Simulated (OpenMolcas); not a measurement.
**[SiH3]− (SMILES [SiH3-]): levels of theory compared**

We compute a comparison of 3 runs (B3LYP/STO-3G, PBE/STO-3G, CISD/STO-3G) of [SiH3]−. 

Program for the calculation: OpenMolcas 26.06.

## Step 1: The structure to begin with

[SiH3]− has 4 atoms, charge -1, and is taken as a singlet. As SMILES, `[SiH3-]`. The Si1–H4 distance was set to 2.319 Å, away from the relaxed value. At this shape a bond of the SMILES string is far longer than usual.

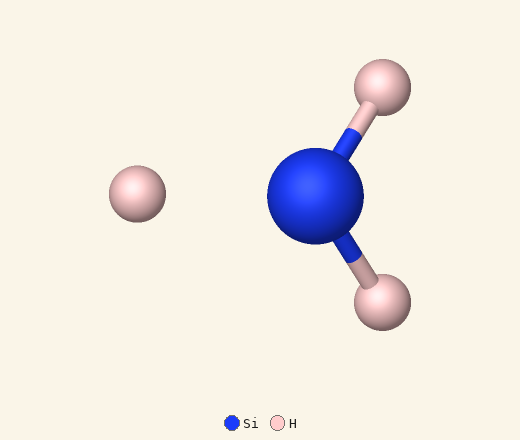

Viewed from a chosen angle; silicon blue, hydrogen pink.

## Step 2: The energy at B3LYP/STO-3G (run 1)

The input, test.input:

```
* H3Si Kohn-Sham DFT

&GATEWAY
  BasLib
  $CurrDir
  BasisSet
  Si.STO-3G....
  Si1 1.143471 -0.432163 -0.005440 angstrom
  End of Basis
  BasisSet
  H.STO-3G....
  H2 1.030371 0.240837 1.381360 angstrom
  H3 0.305271 -1.665163 0.402260 angstrom
  H4 -0.667800 0.712200 -0.891800 angstrom
  End of Basis

&SEWARD
  GridInput
  Grid=UltraFine
  End of Grid

&SCF
  Charge
  -1
  KSDFT
  B3LYP
  Thresholds
  1e-10 1e-07 1e-07 1e-05
  PrOrbitals
  1 1
```

The basis set STO-3G is read from a file made from the Basis Set Exchange's data (not shown).

On the command line:

```
$ export MOLCAS_MEM=1860
$ pymolcas test.input > test.log
```

Log:

```text
--- Start Module: gateway ---
[...]
--- Stop Module: gateway /rc=_RC_ALL_IS_WELL_ ---
--- Start Module: seward ---
[...]
      Basis functions           12
--- Stop Module: seward /rc=_RC_ALL_IS_WELL_ ---
--- Start Module: scf ---
[...]
       Convergence after  14 Iterations
[...]
::    Total KS-DFT energy                            -287.6394980266
[...]
      Total spin, S                                     0.0000000000
[...]
      Total electronic charge=   18.000000
      Total            charge=   -1.000000
[...]
      Dipole Moment (debye):
      Origin of the operator (angstrom)=    1.0537   -0.4132    0.0241
                   X=  2.9462E+00               Y= -1.5582E+00               Z=  8.5182E-01           Total=  3.4401E+00
      Center of Charge (angstrom)
[...]
--- Stop Module: scf /rc=_RC_ALL_IS_WELL_ ---
[...]
```

It took 3.6 s on 1 thread of Arm Neoverse V2, shared host; peak memory 0.37 GiB.

## Step 3: The energy at PBE/STO-3G (run 2)

The input, test.inp:

```
&gateway
baslib=$CurrDir
basisset
Si.STO-3G....
Si1 1.143471 -0.432163 -0.005440 angstrom
End of Basis
basisset
H.STO-3G....
H2 1.030371 0.240837 1.381360 angstrom
H3 0.305271 -1.665163 0.402260 angstrom
H4 -0.667800 0.712200 -0.891800 angstrom
End of Basis
&seward
gridinput
Grid=UltraFine
End of Grid
&scf
charge=-1
ksdft=PBE
thresholds=1e-10 1e-07 1e-07 1e-05
prorbitals=1 1
```

The basis set STO-3G is read from a file made from the Basis Set Exchange's data (not shown).

On the command line:

```
$ export MOLCAS_MEM=1860
$ pymolcas test.inp > test.log
```

Log:

```text
--- Start Module: gateway ---
[...]
--- Stop Module: gateway /rc=_RC_ALL_IS_WELL_ ---
--- Start Module: seward ---
[...]
      Basis functions           12
--- Stop Module: seward /rc=_RC_ALL_IS_WELL_ ---
--- Start Module: scf ---
[...]
       Convergence after  14 Iterations
[...]
::    Total KS-DFT energy                            -287.4605047534
[...]
      Total spin, S                                     0.0000000000
[...]
      Total electronic charge=   18.000000
      Total            charge=   -1.000000
[...]
      Dipole Moment (debye):
      Origin of the operator (angstrom)=    1.0537   -0.4132    0.0241
                   X=  2.7257E+00               Y= -1.4604E+00               Z=  8.2476E-01           Total=  3.2004E+00
      Center of Charge (angstrom)
[...]
--- Stop Module: scf /rc=_RC_ALL_IS_WELL_ ---
[...]
```

Run time: 3.3 s. Hardware: 1 thread of Arm Neoverse V2, shared host; peak memory 0.37 GiB.

## Step 4: The energy at CISD/STO-3G (run 3)

The input, test.inp:

```
* H3Si CISD

&GATEWAY
 BasLib
 $CurrDir
 BasisSet
 Si.STO-3G....
 Si1 1.143471 -0.432163 -0.005440 angstrom
 End of Basis
 BasisSet
 H.STO-3G....
 H2 1.030371 0.240837 1.381360 angstrom
 H3 0.305271 -1.665163 0.402260 angstrom
 H4 -0.667800 0.712200 -0.891800 angstrom
 End of Basis

&SEWARD

&SCF
 Charge
 -1
 Thresholds
 1e-10 1e-07 1e-07 1e-05
 PrOrbitals
 1 1

&MOTRA
 Frozen
 5

&GUGA
 Electrons
 8
 Spin
 1
 Inactive
 4
 Active
 0
 CIAll
 1

&CPF
 SDCI
```

The basis set STO-3G is read from a file made from the Basis Set Exchange's data (not shown).

On the command line:

```
$ export MOLCAS_MEM=1860
$ pymolcas test.inp > test.log
```

Log:

```text
--- Start Module: gateway ---
[...]
--- Stop Module: gateway /rc=_RC_ALL_IS_WELL_ ---
[...]
      Basis functions           12
[...]
       Convergence after  13 Iterations
[...]
::    Total SCF energy                               -286.9802448746
[...]
      Total spin, S                                     0.0000000000
[...]
      *** WARNING: Default frozen orbitals is overwritten by user input.
      *** Default values:   2
[...]
--- Start Module: guga ---
[...]
--- Stop Module: guga /rc=_RC_ALL_IS_WELL_ ---
--- Start Module: cpf ---
[...]
      Active orbitals                            0       0
[...]
      Spin quantum number                      0.0
[...]
     FINAL CI ENERGY          -287.05592595
     FINAL CORRELATION ENERGY   -0.07568108  REFERENCE ENERGY    -286.98024487
[...]
     REL. CI ENERGY           -287.05592595
[...]
      Total electronic charge=   18.000000
      Total            charge=   -1.000000
[...]
      Dipole Moment (debye):
      Origin of the operator (angstrom)=    1.0537   -0.4132    0.0241
                   X=  2.4932E+00               Y= -1.2682E+00               Z=  6.2274E-01           Total=  2.8657E+00
      Quadrupole Moment (debye*angstrom):
[...]
--- Stop Module: cpf /rc=_RC_ALL_IS_WELL_ ---
[...]
```

Run time: 1.4 s. Hardware: 1 thread of Arm Neoverse V2, shared host; peak memory 0.37 GiB.

## Step 5: All runs side by side

```tsv
run	level	integration grid	frozen core orbitals	energy (Eh)	HOMO energy (eV)	LUMO energy (eV)	HOMO–LUMO gap (eV)	wall time
1	B3LYP/STO-3G	UltraFine	–	-287.639498	5.49	11.33	5.84	3.6 s
2	PBE/STO-3G	UltraFine	–	-287.460505	6.53	10.67	4.15	3.3 s
3	CISD/STO-3G	–	5	-287.055926	2.73	15.46	12.73	1.4 s
```

## Step 6: Results

| quantity | value |
| --- | --- |
| run 3: total energy | -287.05593 Eh |
| run 3: HOMO energy (Hartree–Fock orbitals) | 2.73 eV |
| run 3: LUMO energy (Hartree–Fock orbitals) | 15.46 eV |
| run 3: HOMO–LUMO gap (to an unbound level, set by the basis) | 12.73 eV |
| run 3: correlation energy (5 core orbitals frozen) | -75.7 mEh |

**Reading.** Totals of different functionals can't be ranked against each other. In runs 1, 2, 3 the HOMO lies above zero, so the outermost electron may be held by the basis alone. In runs 1, 2, 3 the basis is minimal, so the values are rough. All runs together took 8.4 s, the longest 3.6 s.
